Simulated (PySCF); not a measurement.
## Frequency calculation, with input and output: SO2F2

SO2F2, computed with RKS-based PBE0, S def2-TZVP, O def2-TZVP, F def2-TZVP; non-relativistic Hamiltonian; density fitting (PySCF 2.14.0).

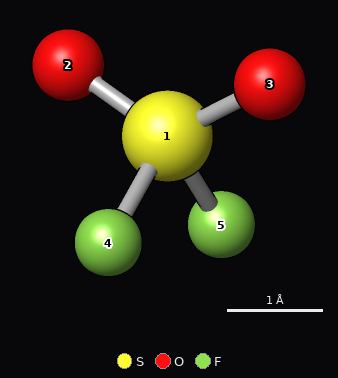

Fig. 1: The input geometry (ball-and-stick view, seen at a tilt; atoms are numbered from 1 in the order of the input).

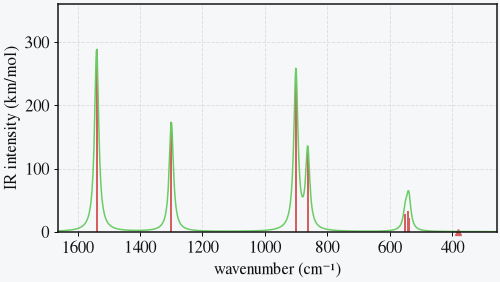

Fig. 2: Harmonic infrared spectrum, unscaled: sticks (degenerate modes added up, dark ones marked on the axis) with a Lorentzian envelope of 16 cm⁻¹ full width, scaled to the tallest stick. 9 modes from 380 to 1539 cm⁻¹, none imaginary. The strongest line is at 1539 cm⁻¹ (289 km/mol). All modes, in cm⁻¹ (km/mol): 380 (0.0), 381 (0.0), 538 (23), 540 (32), 550 (28), 863 (125), 901 (253), 1300 (173), 1539 (289).

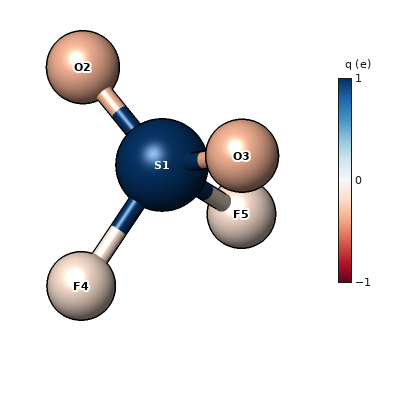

Fig. 3: Mulliken charges, as the colour of each atom (ball-and-stick view, seen at a tilt; atoms are numbered from 1 in the order of the input; Mulliken charges depend strongly on the basis). By element: S +0.99, O −0.34 and F −0.15 e.

These pictures come from the run below.

### The input
```python
from pyscf import gto, scf, dft
mol = gto.M(atom='''
S      0.000000     0.000000     0.181399
O      1.244710     0.000000     0.831341
O     -1.244710     0.000000     0.831341
F     -0.000000     1.140036    -0.852699
F     -0.000000    -1.140036    -0.852699''',
    basis={'S': 'def2-TZVP', 'O': 'def2-TZVP', 'F': 'def2-TZVP'},
    charge=0, spin=0)
mf = dft.RKS(mol, xc='PBE0')
mf.grids.atom_grid = (75, 302)
aux = {'S': 'def2-universal-JKFIT', 'O': 'def2-universal-JKFIT', 'F': 'def2-universal-JKFIT'}
mf = mf.density_fit(auxbasis=aux)
mf.conv_tol = 1e-09
mf.diis_space = 10
mf.max_cycle = 60
mf.verbose = 4
mf.kernel()
```

The script is an equivalent of the set-up of the self-consistent field. The run itself was carried out by a driver, which started from the orbitals of the step before it where there was one and computed the further properties.

Command:
```bash
OMP_NUM_THREADS=4 python axn.py task.json out
```

### What the program printed
```
init E= -748.009277021702
  HOMO = -0.389742838478656  LUMO = 0.0152597936014176  gap/eV = 11.02068
cycle= 1 E= -748.009277021698  delta_E= 4.09e-12  |g|= 6.42e-06  |ddm|= 4.51e-06
  HOMO = -0.389742501184469  LUMO = 0.0152599666569036  gap/eV = 11.02068
Extra cycle  E= -748.009277021691  delta_E= 7.28e-12  |g|= 9.45e-06  |ddm|= 6.8e-06
converged SCF energy = -748.009277021691
```

### Results in brief

```tsv
quantity	value
outcome	converged
total energy	−748.009277 hartree
HOMO	−10.61 eV
LUMO	0.42 eV
zero-point energy	0.015928 hartree
dipole moment	1.14 D
wavenumbers, lowest and highest	380 and 1539 cm⁻¹
hardware	4 threads of Arm Neoverse V2, 112 GiB of memory available, shared host
wall time	49 s (CPU time 2.6 min)
peak memory	1.8 GiB
```
